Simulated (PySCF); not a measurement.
# C$_{3}$H$_{8}$F$_{3}$OPSi: NMR shielding calculation

System: C$_{3}$H$_{8}$F$_{3}$OPSi.
Method: GIAO PBE0/pcSseg-1 NMR shielding, non-relativistic, gas phase (PySCF 2.14.0).

The geometry comes from this level: GFN2-xTB. Figures and captions count atoms from 1; the log counts them from 0 in places.

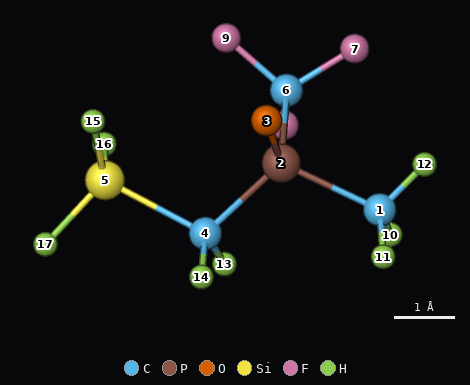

**Figure 1.** The structure as given in the input (ball-and-stick view, seen at a tilt; atoms are numbered from 1 in the order of the input). Bond lengths as drawn: C–F 1.34 Å, C–H 1.09 Å, C–P 1.81 to 1.89 Å, C–Si 1.92 Å, H–Si 1.46 Å and O–P 1.46 Å.

Key numbers:

| quantity | value |
| --- | --- |
| outcome | converged |
| total energy | −1123.936113 hartree |
| HOMO | −8.29 eV |
| LUMO | 0.40 eV |
| dipole moment | 4.03 D |
| isotropic shielding, C | 54.9 to 176.4 ppm |
| isotropic shielding, P | 303.8 ppm |
| isotropic shielding, O | 234.4 ppm |
| isotropic shielding, Si | 427.1 ppm |
| isotropic shielding, F | 256.1 to 264.1 ppm |
| hardware | 1 CPU thread, shared host |
| wall time | 1.7 min |
| peak memory | 0.94 GiB |

The input:
```
{"job": {"kind": "nmr", "xc": "PBE0", "basis": "pcSseg-1"}, "charge": 0, "multiplicity": 1}
C      2.082076    -1.010644     0.099165
P      0.555656    -0.232895     0.737788
O      0.455527    -0.171246     2.194045
C     -0.875803    -0.894842    -0.146501
Si    -2.434881     0.157142     0.225285
C      0.743228     1.504740     0.024308
F      1.966560     1.981928     0.285568
F      0.581614     1.566167    -1.307207
F     -0.139339     2.351446     0.561357
H      2.163793    -0.927611    -0.981479
H      2.066721    -2.059824     0.392035
H      2.932183    -0.526590     0.580080
H     -0.662854    -0.950379    -1.212001
H     -1.003511    -1.908331     0.235939
H     -2.461893     0.541213     1.630026
H     -2.418721     1.313466    -0.670135
H     -3.557354    -0.721710    -0.111952
```

The first line tells a small driver script what to run in PySCF; the rest is the geometry in Å.

Launch command:
```bash
OMP_NUM_THREADS=1 python <driver script> task.json out
```

Log:
```
coarse grid: 15816 points
cycle   1  E = -1123.5614971855  dE =  1.385e+00  |g| = 1.259e+00  |ddm| = 3.731e+00
cycle   2  E = -1122.5878351623  dE =  9.737e-01  |g| = 2.566e+00  |ddm| = 3.920e+00
cycle   3  E = -1123.8297402294  dE = -1.242e+00  |g| = 3.408e-01  |ddm| = 3.301e+00
cycle   4  E = -1123.8496001338  dE = -1.986e-02  |g| = 1.477e-01  |ddm| = 4.163e-01
cycle   5  E = -1123.8533228499  dE = -3.723e-03  |g| = 2.223e-02  |ddm| = 1.097e-01
cycle   6  E = -1123.8534255768  dE = -1.027e-04  |g| = 7.244e-03  |ddm| = 2.516e-02
cycle   7  E = -1123.8534355041  dE = -9.927e-06  |g| = 1.725e-03  |ddm| = 6.760e-03
final grid: 146472 points
cycle   8  E = -1123.9360805863  dE = -3.452e-05  |g| = 1.269e-02  |ddm| = 2.665e-02
cycle   9  E = -1123.9360244051  dE =  5.618e-05  |g| = 2.136e-02  |ddm| = 2.797e-02
cycle  10  E = -1123.9361113728  dE = -8.697e-05  |g| = 2.770e-03  |ddm| = 1.992e-02
cycle  11  E = -1123.9361128318  dE = -1.459e-06  |g| = 2.369e-04  |ddm| = 2.558e-03
cycle  12  E = -1123.9361128382  dE = -6.434e-09  |g| = 1.372e-04  |ddm| = 2.786e-04
cycle  13  E = -1123.9361128412  dE = -2.937e-09  |g| = 3.072e-05  |ddm| = 1.154e-04
cycle  14  E = -1123.9361128414  dE = -1.899e-10  |g| = 7.751e-06  |ddm| = 3.334e-05
```

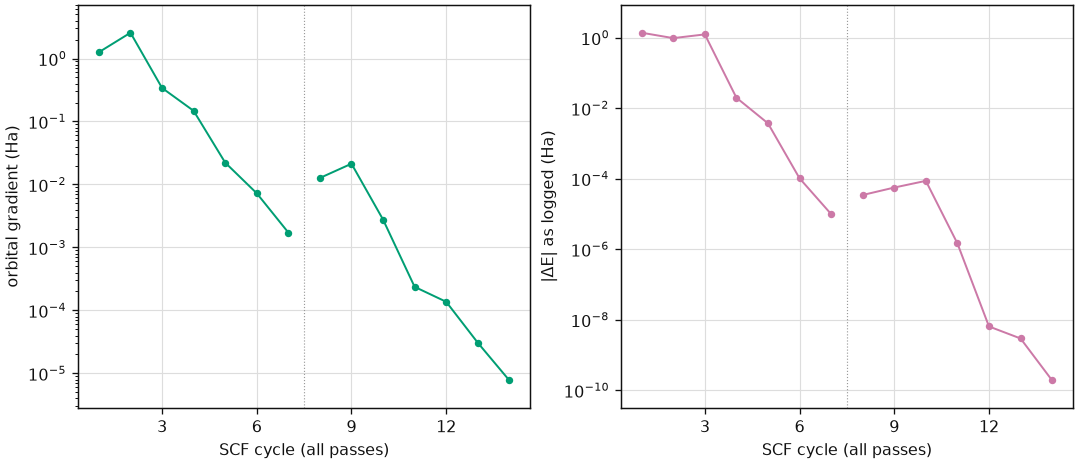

**Figure 2.** Convergence of the self-consistent field: orbital gradient and size of the energy change against the SCF cycle. The dotted line marks the change from a coarse to the final integration grid. The first 7 cycles use a coarse grid, the final grid takes over at cycle 8, and the field converges after 14 cycles in all.

```
converged SCF energy = -1123.9361128414

GIAO shielding tensors (ppm)
atom      isotropic    diamagn.    paramagn.     s11        s22        s33       span
  0 C      168.025     256.717     -88.691    150.818    162.080    191.177     40.360
  1 P      303.776     965.681    -661.904    225.892    230.509    454.928    229.037
  2 O      234.374     393.262    -158.889    126.743    256.547    319.832    193.089
  3 C      176.431     263.777     -87.345    159.792    172.774    196.728     36.937
  4 Si     427.134     879.679    -452.545    410.467    420.314    450.622     40.154
  5 C       54.853     253.181    -198.328     51.009     54.807     58.744      7.735
  6 F      264.078     472.883    -208.805    180.107    272.432    339.694    159.587
  7 F      263.574     477.823    -214.250    180.928    270.268    339.525    158.597
  8 F      256.110     475.078    -218.968    172.104    273.151    323.075    150.971
  9 H       30.572      31.866      -1.294     26.766     28.853     36.097      9.330
 10 H       30.126      29.778       0.347     26.461     27.941     35.975      9.514
 11 H       29.555      29.078       0.477     25.162     28.076     35.427     10.264
 12 H       30.806      34.392      -3.585     26.792     28.869     36.757      9.965
 13 H       30.552      32.539      -1.987     25.774     28.936     36.945     11.171
 14 H       27.268      28.727      -1.459     23.552     26.567     31.686      8.134
 15 H       27.605      29.362      -1.757     23.592     27.355     31.869      8.276
 16 H       27.696      28.377      -0.681     23.766     25.374     33.948     10.182
```

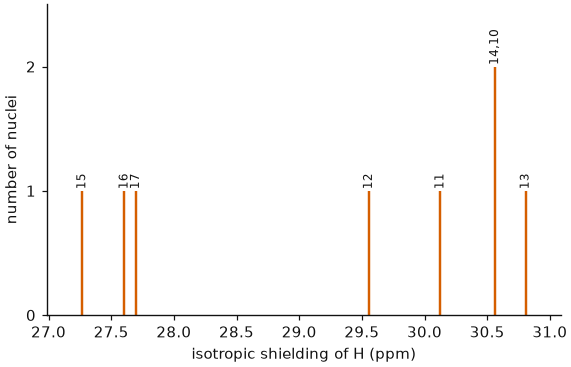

**Figure 3.** Isotropic shieldings of the hydrogen nuclei in this fixed geometry, labelled by atom number; shielding grows to the right, so chemical shift grows to the left. The least shielded is H15 (27.3 ppm), the most shielded H13 (30.8 ppm).
